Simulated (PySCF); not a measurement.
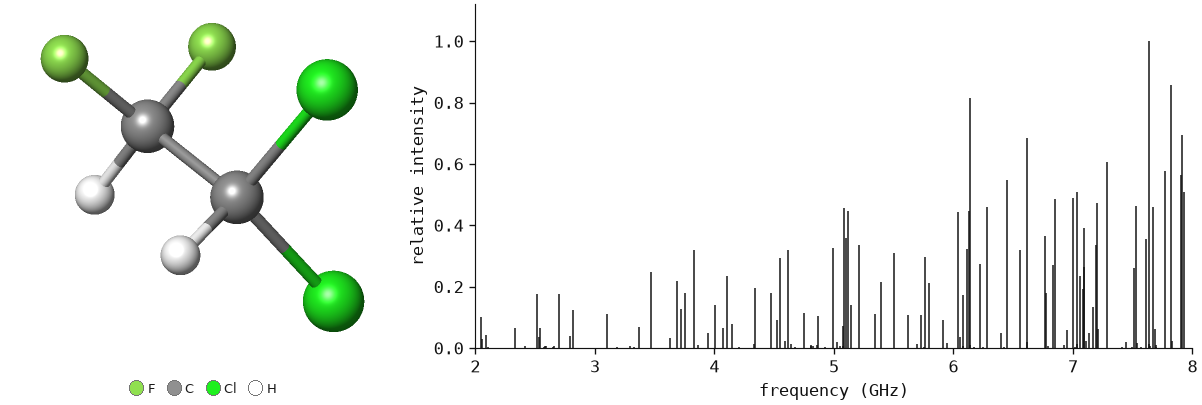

C₂H₂Cl₂F₂ (1,1-dichloro-2,2-difluoroethane), SMILES FC(F)C(Cl)Cl. Simulated rotational absorption lines between 2 and 8 GHz at 10 K: rigid rotor with the equilibrium constants and dipole of one optimised conformer (PBE0-D3(BJ)/def2-SVP, PySCF), commonest isotopes; no centrifugal distortion, hyperfine structure, internal rotation or nuclear-spin weights; lines within 1 MHz of each other are summed.

Question: What are the rotational constants, and what kind of rotor is it?

Answer: Rotational constants A, B, C = 2.695, 1.918, 1.378 GHz; Ray's κ = −0.18, an asymmetric top on the prolate side.

Question: Which dipole components drive the lines?

Answer:
|μa|, |μb|, |μc| = 0.38, 0.93, 1.81 D; b-type lines carry 52 % of the intensity in this range.

Caveats: coarse grid, loose stop and no frequency check, small forces are noise and the end may be a saddle.

Timing: the PBE0-D3(BJ)/def2-SVP geometry optimisation behind this (8 atoms in its input) took 22 s on one thread of Intel Xeon Platinum 8488C, with a peak memory of 0.44 GiB. The host was shared with other jobs, which can slow a run.
